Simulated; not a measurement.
**Single-point calculation, with input and output: CH₇NOSi (charge +1)**

- system: CH₇NOSi, charge +1, multiplicity 2
- method: HF/def2-SVP, UHF

The geometry was optimised with PBE0/def2-SVP.

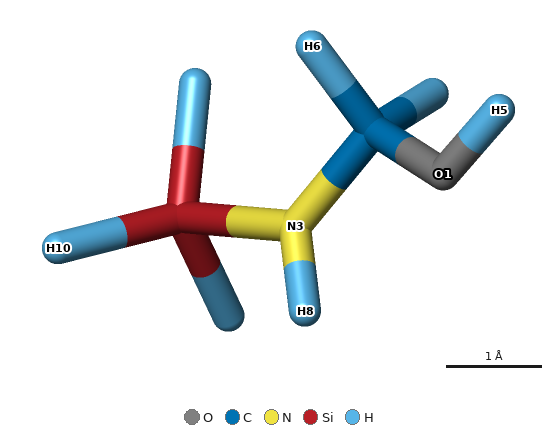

*The structure as given in the input (stick view, seen at a tilt; atoms are numbered from 1 in the order of the input).*

Bond lengths as drawn: C–H 1.13 Å, C–N 1.41 Å, C–O 1.35 Å, H–N 1.03 Å, H–O 0.97 Å, H–Si 1.48 Å and N–Si 1.85 Å.

Input file:
```yaml
crystal:
  periodic: [false, false, false]
  atoms:
    - {symbol: O, position_ang: [-0.957583, 1.672613, -1.143413]}
    - {symbol: C, position_ang: [-0.440074, 1.013996, -0.079306]}
    - {symbol: "N", position_ang: [0.005693, -0.265804, -0.466482]}
    - {symbol: Si, position_ang: [0.793748, -1.562834, 0.584612]}
    - {symbol: H, position_ang: [-1.275765, 2.553431, -0.904335]}
    - {symbol: H, position_ang: [0.429653, 1.530635, 0.413083]}
    - {symbol: H, position_ang: [-1.157660, 0.867907, 0.774893]}
    - {symbol: H, position_ang: [-0.151880, -0.445044, -1.469448]}
    - {symbol: H, position_ang: [0.837473, -0.936354, 1.925194]}
    - {symbol: H, position_ang: [2.112114, -1.769914, -0.064222]}
    - {symbol: H, position_ang: [-0.130518, -2.715833, 0.450424]}
basis:
  gaussian: {orbitals: def2-SVP}
total_charge: 1
magnetization: {spin_polarized: true, initial_magnetization: 1}
hamiltonian: {xc: hf}
```

Hardware: 1 thread of Arm Neoverse V1, 24 GiB of memory available, shared host.

Launched with:
```bash
dft run run.yaml --threads 1 --pin off --max-ram 3480MiB --events-out events.jsonl --progress --plain --runs-dir runs
```

What the program printed:
```
Functional definition: HF
  name "HF"
  exchange = exact_x
  correlation = 0
948 factors; integrals over basis functions are off by at most 1.1e-3 eV
mean field evaluation 1: about -12502.3273 eV, gradient 3.4e1 eV
mean field evaluation 2: about -12502.3307 eV, gradient 3.4e1 eV
mean field evaluation 4: about -12508.4627 eV, gradient 3.9e0 eV
mean field evaluation 8: about -12508.8612 eV, gradient 1.7e-1 eV
mean field -12508.86120270 eV, -459.6921703884 hartree, gradient 1.2e-5 eV, S^2 0.764283; 0 other end points of the search recorded, 0 dependent functions left out
reference -12508.86120270 eV, -459.6921703884 hartree; 21, 20 occupied and 74, 75 virtual orbitals, 948 factors
Total energy: -12508.86120270 eV, -459.6921703884 hartree
```

Summary:

| quantity | value |
| --- | --- |
| outcome | converged |
| total energy | −459.692170 hartree |
| basis functions | 95 |
| ⟨S²⟩ | 0.764 |
| SCF solution under orbital rotations | stable |
| wall time | 1.6 s |
| peak memory | 0.19 GiB |
